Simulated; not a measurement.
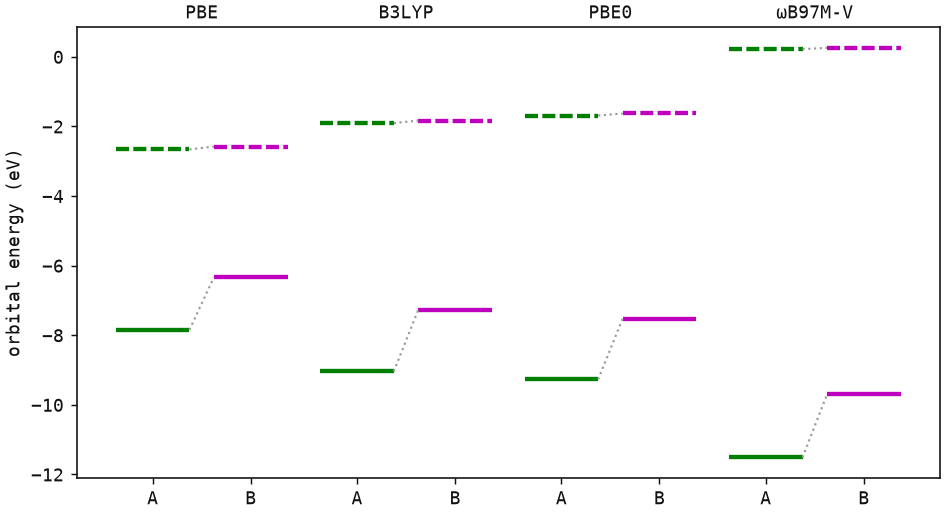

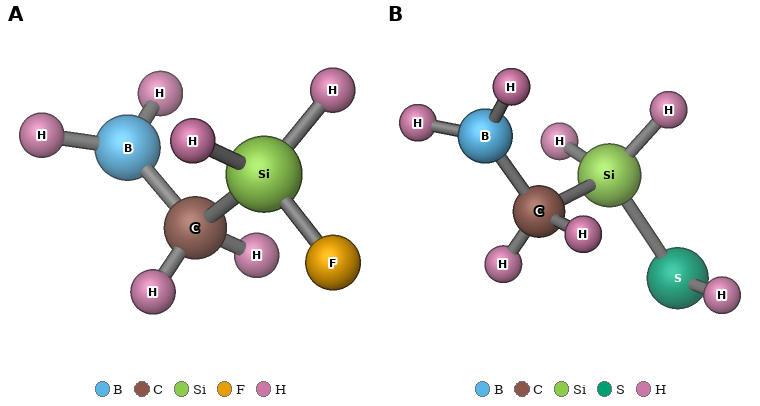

One change: A, CH₆BFSi (SMILES BC[SiH2]F), becomes B, CH₇BSSi (SMILES BC[SiH2]S). F on Si is replaced by SH. HOMO (solid) and LUMO (dashed) computed in def2-TZVPP at PBE0-D4/def2-TZVP geometries, both minima by their frequencies, gas phase. Empty levels above zero depend strongly on the basis.

Question: What does the change do to HOMO and LUMO?

Answer: PBE: the HOMO rises by 1.51 eV, the LUMO rises by 0.08 eV, and the separation goes from 5.19 to 3.76 eV. B3LYP: the HOMO rises by 1.77 eV, the LUMO rises by 0.07 eV, and the separation goes from 7.13 to 5.44 eV. PBE0: the HOMO rises by 1.75 eV, the LUMO rises by 0.06 eV, and the separation goes from 7.58 to 5.89 eV. ωB97M-V: the HOMO rises by 1.81 eV, the LUMO rises by 0.04 eV, and the separation goes from 11.73 to 9.96 eV.

Question: Do the functionals agree on the effect?

Answer: They agree on the direction for both levels; the HOMO shift lies between 1.51 and 1.81 eV and the LUMO shift between 0.04 and 0.08 eV, while the separations themselves differ by up to 6.5 eV between functionals.

Note: one conformer of each flexible molecule.
